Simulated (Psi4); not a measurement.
**GaH2ClO (SMILES [OH][GaH][Cl]) at BHLYP/def2-SVPD**

Aim: the vertical singlet–triplet gap of GaH2ClO at BHLYP/def2-SVPD, from 2 runs. 

The calculation is run with Psi4 1.11.

1 further run of the same task is left out (set aside as unsound or not needed). Runs told in other sessions of the task aren't counted.

## 1. Starting point

GaH2ClO has 5 atoms, charge 0, and is taken as a singlet. As SMILES, `[OH][GaH][Cl]`. The coordinates come from a PBE0-D4/def2-TZVP relaxation. This is one conformer, not always the lowest.

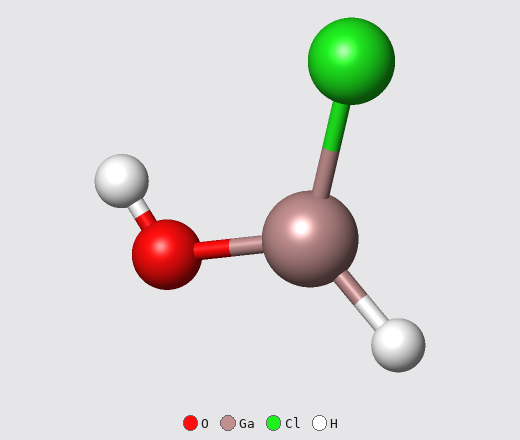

Viewed from a chosen angle; oxygen red, gallium pink, chlorine green, hydrogen white.

## 2. The energy at BHLYP/def2-SVPD

clgah2o.dat

```
memory 2.2 GB

molecule geom {
  O     -1.152400     0.516000    -0.496900
  Ga     0.470000     0.208100     0.146200
  Cl     0.927500    -1.856600     0.504600
  H     -1.672300    -0.281800    -0.622300
  H      1.477200     1.340600     0.426900
  symmetry c1
  no_reorient
  no_com
}

set basis def2-SVPD
set puream true
set e_convergence 1e-09
set d_convergence 1e-08
set scf_type pk
set dft_radial_points 99
set dft_spherical_points 590

result, w = energy('bhhlyp', return_wfn=True)
oeprop(w, 'QUADRUPOLE', 'WIBERG_LOWDIN_INDICES', 'MAYER_INDICES', title='BHHLYP')
```

On the command line:

```sh
psi4 clgah2o.dat clgah2o.out -n 1
```

clgah2o.out:

```text
[...]
  Running in c1 symmetry.
[...]
  Nuclear repulsion =  255.054728086578365
[...]
  Multiplicity = 1
[...]
  Nalpha       = 29
  Nbeta        = 29
[...]
    Number of basis functions: 104
[...]
   @RKS iter   1: -2459.41695963224765   -2.23024e+00   2.39756e-02 ADIIS/DIIS
[...]
   @RKS iter  13: -2461.06331017932189   -1.18234e-11   2.32064e-09 DIIS
[...]
    Orbital Energies [Eh]
    ---------------------
    Doubly Occupied:
       1A   -374.969303     2A   -102.770900     3A    -46.809607
       4A    -41.415423     5A    -41.411983     6A    -41.410649
       7A    -19.696439     8A     -9.883084     9A     -7.538620
      10A     -7.534984    11A     -7.534403    12A     -5.891376
      13A     -4.109490    14A     -4.103092    15A     -4.099690
      16A     -1.123478    17A     -1.036696    18A     -1.030042
      19A     -1.026507    20A     -1.026203    21A     -1.010515
      22A     -0.914849    23A     -0.589622    24A     -0.505779
      25A     -0.438558    26A     -0.414795    27A     -0.410076
      28A     -0.389578    29A     -0.380758
[...]
  @RKS Final Energy: -2461.06331017932189
   => Energetics <=
    Nuclear Repulsion Energy =            255.0547280865783648
    One-Electron Energy =               -3932.3562855258860509
    Two-Electron Energy =                1273.9021773895160550
    DFT Exchange-Correlation Energy =     -57.6639301295301934
    Empirical Dispersion Energy =           0.0000000000000000
    VV10 Nonlocal Energy =                  0.0000000000000000
    Total Energy =                      -2461.0633101793218884
[...]
 Multipole Moments:
 ------------------------------------------------------------------------------------
     Multipole            Electronic (a.u.)      Nuclear  (a.u.)        Total (a.u.)
 ------------------------------------------------------------------------------------
 L = 1.  Multiply by 2.5417464519 to convert [e a0] to [Debye]
 Dipole X            :        -39.4499143           39.5391177            0.0892034
 Dipole Y            :         37.8593698          -37.6514702            0.2078995
 Dipole Z            :        -16.8782748           16.8937736            0.0154988
 Magnitude           :                                                    0.2267591
 L = 2.  Multiply by 1.3450342976 to convert [e a0^2] to [Debye ang]
 Quadrupole XX       :       -159.0234721          132.3978337          -26.6256384
 Quadrupole XY       :        105.2486229         -101.9447669            3.3038559
[...]
```

Wall time 16 s (1 thread of AMD EPYC 7R43 (Zen 3), shared host); peak memory 0.8 GiB.

## 3. The triplet, same level

job.dat

```
memory 2200 MB

molecule {
  0 3
  O
  Ga 1 1.772163
  Cl 2 2.144934 1 115.03345
  H 1 0.960472 2 113.49163 3 0.02628
  H 2 1.541363 1 122.45633 4 -179.97593
  units angstrom
  symmetry c1
  no_reorient
  no_com
}

set globals {
  basis                def2-SVPD
  reference            uks
  puream               true
  e_convergence        1e-09
  d_convergence        1e-08
  scf_type             pk
  dft_radial_points    99
  dft_spherical_points 590
  maxiter              100
}

E, wfn = energy("bhhlyp", return_wfn=True)
oeprop(wfn, "LOWDIN_CHARGES", "MULLIKEN_CHARGES", "DIPOLE")
print_variables()
```

On the command line:

```sh
psi4 -n 1 job.dat job.out
```

job.out:

```text
[...]
  Running in c1 symmetry.
[...]
  Nuclear repulsion =  255.054746025313733
[...]
  Multiplicity = 3
[...]
  Nalpha       = 30
  Nbeta        = 28
[...]
    Number of basis functions: 104
[...]
   @UKS iter   1: -2458.85162375564869   -1.66490e+00   2.48805e-02 DIIS/ADIIS
[...]
   @UKS iter  24: -2460.82047814791804   -1.09139e-11   9.04553e-09 DIIS
[...]
   @S^2 Observed:                2.013704621E+00
[...]
    Orbital Energies [Eh]
    ---------------------
    Alpha Occupied:
       1A   -374.938407     2A   -102.766613     3A    -46.780286
       4A    -41.385351     5A    -41.383208     6A    -41.381923
       7A    -19.911374     8A     -9.877940     9A     -7.532822
      10A     -7.531980    11A     -7.529083    12A     -5.861541
      13A     -4.076652    14A     -4.074972    15A     -4.071481
      16A     -1.325223    17A     -1.007740    18A     -1.004684
      19A     -0.999521    20A     -0.995477    21A     -0.992986
      22A     -0.908262    23A     -0.742708    24A     -0.671367
      25A     -0.628866    26A     -0.476756    27A     -0.399648
      28A     -0.395819    29A     -0.373680    30A     -0.141977
    Alpha Virtual:
[...]
  @UKS Final Energy: -2460.82047814791804
   => Energetics <=
    Nuclear Repulsion Energy =            255.0547460253137331
    One-Electron Energy =               -3931.6121913441957076
    Two-Electron Energy =                1273.3472460300665716
    DFT Exchange-Correlation Energy =     -57.6102788591023867
    Empirical Dispersion Energy =           0.0000000000000000
    VV10 Nonlocal Energy =                  0.0000000000000000
    Total Energy =                      -2460.8204781479180383
  UHF NO Occupations:
  HONO-2 :   28  A 1.9958799
  HONO-1 :   29  A 1.0000000
[...]
 Multipole Moments:
 ------------------------------------------------------------------------------------
     Multipole            Electronic (a.u.)      Nuclear  (a.u.)        Total (a.u.)
 ------------------------------------------------------------------------------------
 L = 1.  Multiply by 2.5417464519 to convert [e a0] to [Debye]
 Dipole X            :          0.0009491           -0.0003481            0.0006011
 Dipole Y            :          0.7389267           -0.9184804           -0.1795538
 Dipole Z            :          0.1256012           -1.9901509           -1.8645497
 Magnitude           :                                                    1.8731752
[...]
  Mulliken Charges: (a.u.)
   Center  Symbol    Alpha    Beta     Spin     Total
       1     O     4.56823  3.61409  0.95415 -0.18232
       2    GA    15.80190 14.77014  1.03176  0.42796
       3    CL     8.84574  8.72458  0.12115 -0.57032
       4     H     0.33039  0.37029 -0.03990  0.29932
       5     H     0.45374  0.52090 -0.06717  0.02536
   Total alpha = 30.00000, Total beta = 28.00000, Total charge = -0.00000
  Lowdin Charges: (a.u.)
   Center  Symbol    Alpha    Beta     Spin     Total
       1     O     4.52576  3.46899  1.05677  0.00524
[...]
```

Run time: 42 s. Hardware: 1 thread of AMD EPYC 7R43 (Zen 3), shared host; peak memory 0.81 GiB.

## 4. Results

At BHLYP/def2-SVPD:

```
                                        quantity           value
                           singlet: total energy  -2461.06331 Eh
                          singlet: dipole moment          0.58 D
                            singlet: HOMO energy       -10.36 eV
                            singlet: LUMO energy        -0.51 eV
                          singlet: HOMO–LUMO gap         9.85 eV
                           triplet: total energy  -2460.82048 Eh
                          triplet: dipole moment          4.76 D
     triplet: HOMO energy (highest over α and β)        -3.86 eV
                                   triplet: ⟨S²⟩           2.014
vertical energy of the triplet above the singlet        6.608 eV
```

In words: At this shape the triplet lies 6.61 eV (152 kcal/mol) above the singlet. Mulliken charges (triplet) run from -0.57 on Cl3 to +0.43 on Ga2; in a basis this large or diffuse they mean little.
